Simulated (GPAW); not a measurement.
## Cl/Au(100): dipole along the normal against field, fitted and tested on a withheld row

System: Cl/Au(100), 4 Au and 1 Cl in the cell. Cell as run: a = 2.885, b = 2.885, c = 25.563 Å, angles 90.0, 90.0, 90.0°, 5 atoms. From the study “Cl/Au(100) in an electric field”.

Method: GPAW, PAW setups; slab in vacuum; induced dipole against applied field (GPAW 26.7.0). Settings shared by all rows: cutoff 400 eV. The in-plane lattice was kept as typed, which isn't the functional's own and leaves some strain; spin-orbit coupling and temperature are left out.

The table, with one value held back:

```
field (V/Å)  dipole along the normal (e·Å)
       -0.2                        -0.1685
       -0.1                        -0.1189
      -0.05                        -0.0940
          0                        -0.0695
       0.05                        -0.0444
        0.1                        -0.0195
        0.2                         0.0302
        0.3                              ?
```

Q: What dipole along the normal should the row at field = 0.3 V/Å hold? Fit a suitable law to the other rows.

**Law.** In a weak field the induced dipole is proportional to the field, so the points should lie on a straight line whose intercept is the permanent dipole. In symbols, p = c0 + c1 F, with dipole along the normal in e·Å.

**Fit.** Least squares on 7 rows: the means are -3.9651e-18 for F and -0.0692286 for the value; the sums about the means are Sxx = 0.105 and Sxy = 0.05216. So c1 = Sxy/Sxx = 0.496762 and c0 = -0.0692286 − c1 × (-3.9651e-18) = -0.069229.

```
field (V/Å)  computed       fit  computed − fit
       -0.2   -0.1685  -0.16858         0.00008
       -0.1   -0.1189  -0.11891         0.00001
      -0.05   -0.0940  -0.09407         0.00007
          0   -0.0695  -0.06923        -0.00027
       0.05   -0.0444  -0.04439        -0.00001
        0.1   -0.0195  -0.01955         0.00005
        0.2    0.0302   0.03012         0.00008
```

The slope, 0.497 e Å²/V, is the response of the cell; times 14.40 eV Å it is a polarisability volume α of 7.15 Å³. Over the cell's area of 8.323 Å², 4πα/A = 10.8 Å, which in a slab model is d (1 − 1/ε).

**Prediction.** At field = 0.3 V/Å the law predicts 0.07980 e·Å. The computed value is 0.0800 e·Å, 0.00020 above the prediction (0.3 % of it). The row lies beyond the fitted rows, so this is an extrapolation. The miss is 1.7 times the rms residual of the fit, 0.00012.

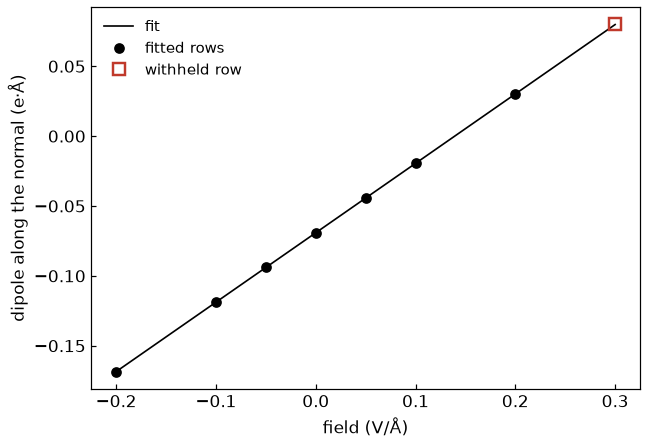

The rows, the fitted law and the withheld row.

Wall times in the study that this comes from, which may hold more runs than are used here (GPAW, whole script, PBE, Au4Cl, 5 atoms, k-mesh 11×11, cutoff 400 eV): 8 runs, 55 s to 2.9 min each, on 1 thread of Intel Xeon Platinum 8488C (Sapphire Rapids), shared host.

[Logs are printed without paths, hosts, clocks, repeated set-up lines and the standing remarks that a program may print on its own settings, such as how far it seeks lower states.]

[Hosts, paths, dates, database ids (printed as entryN), source tags and the programs' standing remarks are cut or masked in the printed files.]
